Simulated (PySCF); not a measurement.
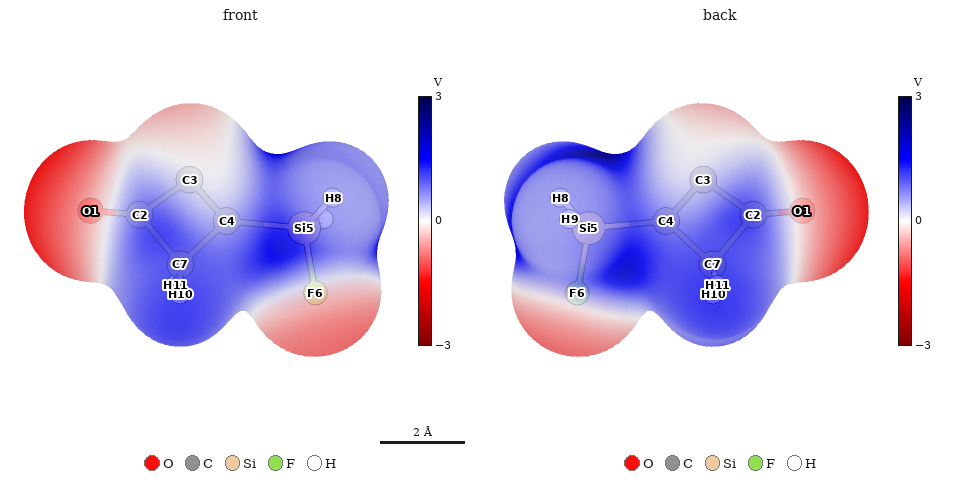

Figure. C$_{4}$H$_{4}$FOSi (SMILES O=C1[C]=C([SiH2]F)C1) (doublet). The electrostatic potential painted on the density surface at 0.002 e/bohr³, seen from the front and from behind; red is negative and blue positive.

Geometry: GFN2-xTB.

These are results of UKS B3LYP, pcH-1 on C F H O Si, non-relativistic, mean-field spin-orbit, GIAO in PySCF, not measurements.

Input

```
{"job": {"kind": "epr", "basis": "pcH-1"}, "charge": 0, "multiplicity": 2}
O     -2.866448     1.360460     0.762503
C     -1.766572     0.971470     0.546951
C     -0.374349     1.327021     0.837375
C      0.188949     0.294025     0.183010
Si     1.915340    -0.340525    -0.156386
F      1.697043    -1.879556    -0.581756
C     -1.178597    -0.243004    -0.232442
H      2.733240    -0.370957     1.042963
H      2.496698     0.300032    -1.325926
H     -1.450702    -1.205424     0.198131
H     -1.389176    -0.210872    -1.300387
```

Command:

```sh
OMP_NUM_THREADS=1 python probes_run.py task.json out
```

> Which sites attract a positive test charge, and which a negative one?

A positive charge is drawn to the negative regions and a negative charge to the positive ones. The most negative region (about −1.4 V) lies over O1, the most positive (about +2.4 V) over Si5. O1 is a likely acceptor of a hydrogen bond.

The PySCF run behind this (11 atoms in its input) took 53 s of wall time on one thread of Arm Neoverse V1, with a peak memory of 0.77 GiB. The host was shared with other jobs.
